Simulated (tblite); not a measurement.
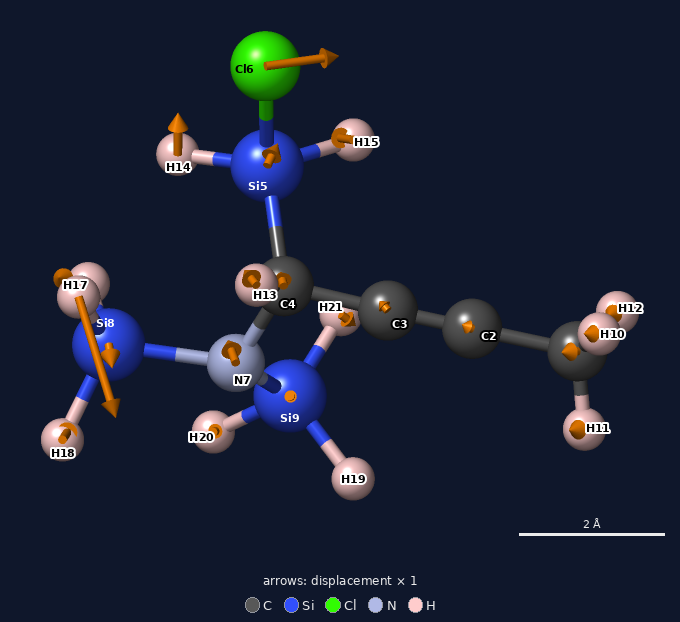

This is a relaxation of C₄H₁₂ClNSi₃. The starting structure is drawn; orange arrows show the displacements, at their true length. The two geometries are superimposed by the best rigid fit.

Style: ball-and-stick. Shown at a tilt.

All numbers below come from tblite 0.8.0, GFN2-xTB geometry optimisation, gas phase. 

### Which element moves most?

Hydrogen: up to 1.78 Å, against 1.13 Å for chlorine.

### What did the optimiser do to the structure, and how much energy did it gain?

The energy falls by 15.0 kcal/mol in 231 geometry steps. The atom that moves furthest after the best rigid fit is an H atom (1.78 Å). By element the largest moves are H 1.78 Å, Cl 1.13 Å, N 0.53 Å, Si 0.42 Å, C 0.33 Å. Near-neighbour distances that change, for instance: Si–Si 3.311 → 3.892 Å, C–Si 1.836 → 1.923 Å, Cl–Si 2.091 → 2.016 Å, C–Si 2.891 → 2.966 Å. Among the angles between lasting bonds that change: Si–N–Si 114.1° → 126.0°, H–C–H 114.7° → 108.9°, C–C–N 107.0° → 112.5°. Among other motions, groups turn about C–Si by about 30°.

The GFN2-xTB geometry optimisation behind this (21 atoms in its input) needed 2.9 s (wall time) on one thread of Arm Neoverse V1, with a peak memory of 0.18 GiB. The host was shared, so the time is rough.
